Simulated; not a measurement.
# V/AlN/V: the effect of an inserted layer, part 7 of 7

The clean V/AlN/V junction against two with a changed interface. Both electrodes are V bcc(001); the barrier is AlN rock salt(001) (non-polar). In the first transport cell, after relaxation, the nearest pair of electrode and barrier is V–N at 1.99 Å, along the normal, at the lower face and V–N at 1.99 Å, along the normal, at the upper one. Added layers are forced onto the same net, whatever their own spacing. All share a net of side 2.98 Å, which strains the lower electrode by +0.0 % and the barrier by +3.5 %, against typed lattice constants near PBE's. The first steps treat the bulk electrodes alone.

PBE DFT, plane waves, PAW files (the session's first sound run).

So far, transmission at the Fermi level (a spin, zone mean): step 4 (transmission over a wide range of energy, atomic planes in the barrier 4, gap …) 0.00290; step 7 (the open system: T(E), gap between the electrodes 11.88 Å, lead length [15.2 …) 0.00116; step 8 (conductance on a fine mesh, gap between the electrodes 11.88 Å, lead length …) 0.00117; step 10 (T(E) of the junction, inserted 1 monolayer of Li at the left face, gap between …) 0.00356; step 11 (conductance, inserted 1 monolayer of Li at the left face, g.

**13. A repeat with changed settings: output.transmission.temperature = 150.0**

This step: PBE DFT, plane waves, PAW files; ballistic transmission by layer matching between semi-infinite leads; changed: output.transmission.temperature = 150.0.

System of this step: V/AlN/V. The cell holds 30 atoms: 22 V, 4 N and 4 Al. Its edges and angles: a = 2.980 Å, b = 2.980 Å, c = 53.704 Å, α = 90.0°, β = 90.0°, γ = 90.0°. Regions: left electrode, 11 atoms (11 V); barrier, 8 atoms (4 N and 4 Al); right electrode, 11 atoms (11 V). Vacuum lies along c.

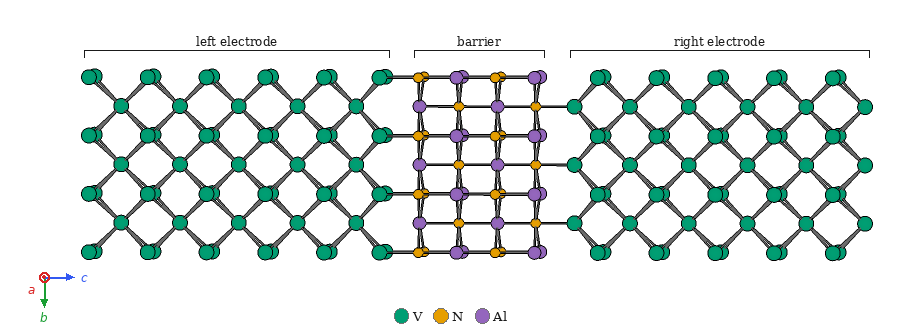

The cell of this step (vanadium teal, nitrogen orange, aluminium purple). 1×3×1 cells are drawn. Some periodic images of atoms are drawn too.

This run repeats an earlier one, its twin (the spectrum run, 4 atomic planes between the electrodes, clean), with one setting changed (output.transmission.temperature; files written aside). It is meant to test how the leads' temperature enters. Where the input is shown as a difference, that is against the step before, not the twin.

The input, input.yaml:

```yaml
crystal:
  lattice:
    - [2.98, 0.0, 0.0]
    - [0.0, 2.98, 0.0]
    - [0.0, 0.0, 53.7041583436]
  atoms:
    - { symbol: V, position: [0.0, 0.0, 0.1303437241] }
    - { symbol: V, position: [0.5, 0.5, 0.1584438671] }
    - { symbol: V, position: [0.0, 0.0, 0.1865440101] }
    - { symbol: V, position: [0.5, 0.5, 0.214644153] }
    - { symbol: V, position: [0.0, 0.0, 0.242744296] }
    - { symbol: V, position: [0.5, 0.5, 0.2708444389] }
    - { symbol: V, position: [0.0, 0.0, 0.2989445819] }
    - { symbol: V, position: [0.5, 0.5, 0.3270447249] }
    - { symbol: V, position: [0.0, 0.0, 0.3551448678] }
    - { symbol: V, position: [0.5, 0.5, 0.3832450108] }
    - { symbol: V, position: [0.0, 0.0, 0.4081417691] }
    - { symbol: "N", position: [0.0, 0.0, 0.4452431804] }
    - { symbol: Al, position: [0.5, 0.5, 0.4436948054] }
    - { symbol: "N", position: [0.5, 0.5, 0.4813049688] }
    - { symbol: Al, position: [0.0, 0.0, 0.4817195881] }
    - { symbol: "N", position: [0.0, 0.0, 0.5186951194] }
    - { symbol: Al, position: [0.5, 0.5, 0.5182804981] }
    - { symbol: "N", position: [0.5, 0.5, 0.5547569045] }
    - { symbol: Al, position: [0.0, 0.0, 0.5563052893] }
    - { symbol: V, position: [0.5, 0.5, 0.5918583082] }
    - { symbol: V, position: [0.0, 0.0, 0.6167549892] }
    - { symbol: V, position: [0.5, 0.5, 0.6448551322] }
    - { symbol: V, position: [0.0, 0.0, 0.6729552751] }
    - { symbol: V, position: [0.5, 0.5, 0.7010554181] }
    - { symbol: V, position: [0.0, 0.0, 0.7291555611] }
    - { symbol: V, position: [0.5, 0.5, 0.757255704] }
    - { symbol: V, position: [0.0, 0.0, 0.785355847] }
    - { symbol: V, position: [0.5, 0.5, 0.8134559899] }
    - { symbol: V, position: [0.0, 0.0, 0.8415561329] }
    - { symbol: V, position: [0.5, 0.5, 0.8696562759] }
kpoints:
  mp_grid: { grid: [10, 10, 1] }
scf:
  occupations: { method: fermi_dirac, width: 0.1 }
  max_iter: 150
hamiltonian:
  xc: pbe
output:
  transmission:
    kmesh: [12, 12]
    e_range: [-2.5, 2.5]
    de: 0.1
    leads: [[4, 5], [24, 25]]
    temperature: 150.0
  dos: { projected: true, e_range: [-6, 5], de: 0.05 }
  write_potential: true
  write_density: true
  volumetric_format: npy
```

On the command line:

```
$ dft run input.yaml --threads 4 --pin off --max-ram 10240MiB --backend cpu --events-out ev --progress --plain --runs-dir out
```

Numbers of over 12 decimals in the logs are rounded to 6 here.

The program printed:

```text
[...]
Crystal: 30 atoms, lattice volume = 476.914 Å³
Basis set: ecut = 420 eV, 9015 PW (Γ)
Bands: 191, of which v1, the nominal top of the filled ones, is band 159 counted from 1 (158 counted from 0)
Symmetry: 16 space group operations
[...]
k-points: 21 of 100
[...]
SCF iter   1: F=—  HF=-67766.152044 eV  |F-HF|=—  |Δ(HF+E_count)|=         —  Δρ=3.58e-2  dr2=1.58e2  ethr=1.77e-3  ⟨swp⟩=8.4  Hψ=16508  notcnv=0
[...]
SCF iter  11: F=-67765.012630 eV  HF=-67765.012630 eV  |F-HF|=2.98e-8  |Δ(HF+E_count)|=   3.02e-8  Δρ=2.00e-6  dr2=3.55e-8  ethr=3.14e-11  ⟨swp⟩=16.0  Hψ=11912  notcnv=0
SCF 1 converged in 11 iterations: F = -67765.012630 eV  dr2 = 3.55e-8
[...]
transmission: 98 of 980 steps passed
transmission: 199 of 980 steps passed
[...]
transmission: 980 of 980 steps passed
[...]
SCF converged after 11 iterations
Free energy (F): -67765.012630 eV
[...]
Internal energy: -67763.870206 eV  (E = F + TS)
E sigma→0 (E₀):  -67764.441418 eV
Entropy (-TS):   -1.142424 eV (-38.081 meV/atom)
Fermi energy:    11.354219 eV
[...]
--- Band table (eV; the first three rows and the last of 21) ---
  k-point 0: bands = [... 155 lower, 11.7219, 11.7662, 11.7662, 11.7702, 11.7702, 11.8647, 11.8647, 11.8988, ... 28 higher]
  k-point 1: bands = [... 155 lower, 11.6476, 11.6765, 11.6768, 11.7227, 11.7251, 11.8268, 11.8272, 11.8389, ... 28 higher]
  k-point 2: bands = [... 155 lower, 11.4145, 11.4416, 11.4417, 11.5921, 11.5934, 11.6937, 11.6937, 11.7905, ... 28 higher]
  k-point 20: bands = [... 155 lower, 11.0632, 11.0801, 11.0801, 11.6841, 11.6841, 11.7069, 11.7069, 12.4041, ... 28 higher]
--- Transmission ---
  basis      : 69 plane waves across, 35 finite elements along
  points     : 28, standing for a mesh of 12 x 12
[...]
channels       : 2.437500e0 a spin
[...]
slowest decay  : 0.1270 /Å at (0.4167, 0.2500)
[...]
channels       : 2.381944e0 a spin
[...]
slowest decay  : 0.1287 /Å at (0.4167, 0.2500)
  junction   : crystal 0 to crystal 1, 14.49 to 39.10 Å
    transmission   : 2.898588e-3 a spin
[...]
```

It took 2.7 min on 4 threads of AMD EPYC 7R13 (Zen 3), shared host; peak memory 3.4 GiB; 10 min of CPU time.

Numbers from this step:

- free energy: -67765.0126 eV
- Fermi energy: 11.35 eV
- transmission at the Fermi level (a spin, zone mean): 0.002899
- channels of the lower lead: 2.438
- channels of the upper lead: 2.382
- potential step in the lower lead: 16.5 meV
- potential step in the upper lead: 6.8 meV

One spin. Table of transmission, zone mean by energy, zero at the Fermi level:

```tsv
energy (eV)	transmission, zone mean
-2.50	0.0910
-2.10	0.01000
-1.70	0.00634
-1.30	0.00565
-1.00	0.00713
-0.60	0.00701
-0.20	0.00516
0.00	0.00290
0.20	0.00261
0.40	0.0851
0.60	0.00158
1.00	0.00176
1.30	8.0e-4
1.70	0.00117
2.10	0.00223
2.30	0.0510
2.50	0.0648
```

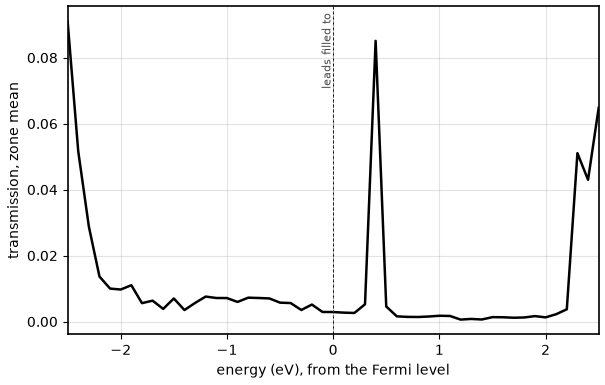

Transmission, zone mean against energy.

One spin. Table of open channels, zone mean by energy, zero at the Fermi level:

```tsv
energy (eV)	lower lead	upper lead
-2.500	1.62	1.62
-2.000	1.16	1.22
-1.500	0.771	0.771
-1.000	1.97	1.97
-0.500	2.35	2.35
0.000	2.44	2.38
0.500	1.10	1.10
1.000	1.04	1.04
1.500	1.46	1.51
2.000	2.42	2.53
2.500	2.14	2.11
```

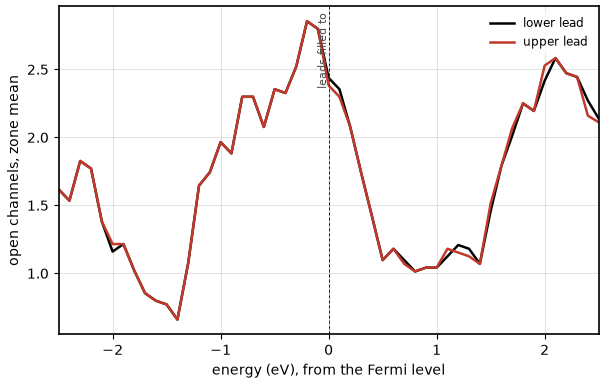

Open channels, zone mean against energy.

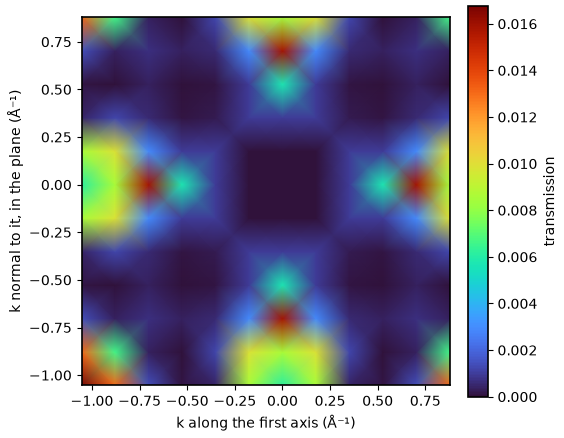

Transmission over k1 and k2. At 0.0000 eV from the Fermi level.

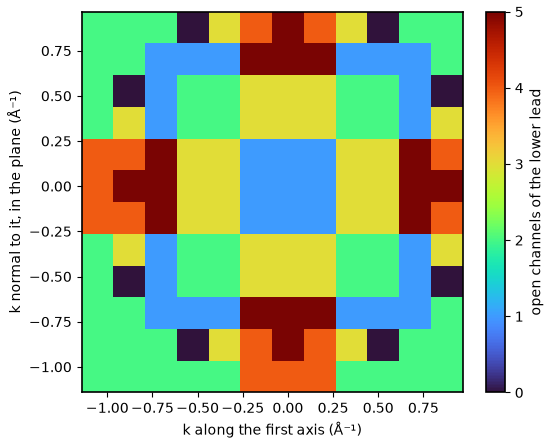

Open channels of the lower lead over k1 and k2. At 0.0000 eV from the Fermi level.

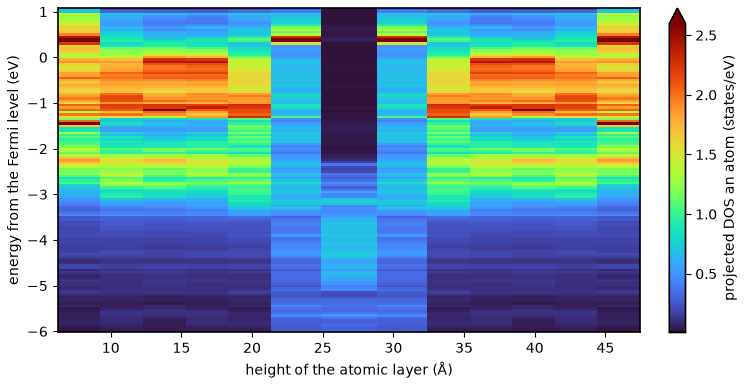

Projected DOS an atom over height of the atomic layer and energy from the Fermi level. Layers: V V V V V V V V V V V AlN AlN AlN AlN V V V V V V V V V V V; projections on atoms miss part of the total, and the computed bands can run out at the top of the range; a column is the mean of 2 neighbouring layers, the last of those left over.

The temperature enters the conductance and not T(E) itself. This run's window or step doesn't suffice for the thermal average, so it gives no conductance.

**14. Summary of results**

```
conductance, VN layer at the left face, on bridge sites : 1.2e12 S/m²
conductance, 1 monolayer of Li at the left face         : 3.4e12 S/m²
```

In words: For band edges and narrow resonances between the energies solved the program's estimate reaches 176 %, so such features can't be ruled out. The program's largest other error estimate on these conductances is 50 %, from the leads' potential steps, in the run that gave 3.4e12 S/m². No spin-orbit coupling, phonons, disorder or image charges enter; the interfaces are ordered, one cell wide and lattice-matched by strain. Semilocal gaps are too small, which can bring a band edge of the barrier nearer to the Fermi level than it is.

[Logs are printed without paths, hosts, clocks, repeated set-up lines and the standing remarks that a program may print on its own settings, such as how far it seeks lower states.]

[Hosts, paths, dates, database ids (printed as entryN), source tags and the programs' standing remarks are cut or masked in the printed files.]
